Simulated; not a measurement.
# Formation energy of V_N in GaN

An N vacancy (V_N) in GaN (F4̄3m), in a supercell of 54 atoms. The energies are r²SCAN results of an electronic-structure code. Zero on the horizontal axis is the valence edge.

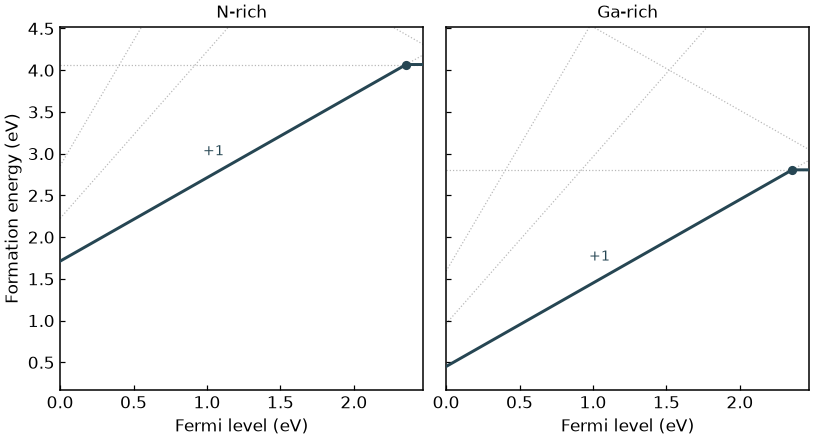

From the valence edge to the conduction edge the lowest charge state goes +1 → 0. The transition level is ε(+1/0) = 2.36 eV, counted from the valence edge. ε(+1/0) lies so close to a band edge that a cell of 54 atoms can't tell it from a shallow level. Going from N-rich to Ga-rich conditions lowers all formation energies by 1.26 eV and leaves the transition levels where they are. Dotted lines continue the other charge states. Compounds other than the host aren't considered in these limits. Charge states from +3 to −1 were run. Charged states carry corrections for the periodic images and the potential's zero, of up to 1.32 eV. The gap is 2.47 eV in r²SCAN, as a rule still less than the measured one.

Unless a measurement is named, the values are calculated.

Measured cost of this study's runs, whether or not they are used above, all on 8 threads of Arm Neoverse V1, shared host:

| run | level | formula | atoms | charge | k-mesh | cutoff | runs | wall time |
| --- | --- | --- | --- | --- | --- | --- | --- | --- |
| relaxation of atoms | r2SCAN | Ga27N26 | 53 | -1 to +3 | 2×2×2 | 500 eV | 3 | 2.8 to 5.5 min each |
| relaxation of atoms | r2SCAN, spin-polarised | Ga27N26 | 53 | -1 to +3 | 2×2×2 | 500 eV | 4 | 8.5 to 12 min each |
| relaxation of atoms | r2SCAN | GaN | 2 | 0 | 6×6×6 | 500 eV | 1 | 1.1 s |
| SCF, from a saved state | r2SCAN | Ga27N26 | 53 | -1 to +3 | 2×2×2 | 500 eV | 3 | 29 to 31 s each |
| SCF, from a saved state | r2SCAN, spin-polarised | Ga27N26 | 53 | 0 | 2×2×2 | 500 eV | 6 | 2.1 to 2.3 min each |
| SCF and fields at the nuclei, from a saved state | r2SCAN, spin-polarised | Ga27N26 | 53 | -1 to +3 | 2×2×2 | 500 eV | 4 | 66 to 68 s each |
| SCF and bands | r2SCAN | GaN | 2 | 0 | 6×6×6 | 500 eV | 1 | 1.2 s |
| place-levels (post-processing) | r2SCAN | Ga27N26 | 53 | 0 | – | – | 1 | 0.84 s |

Each time is that of one step. Some steps read the files of earlier runs, which need not all be listed here.
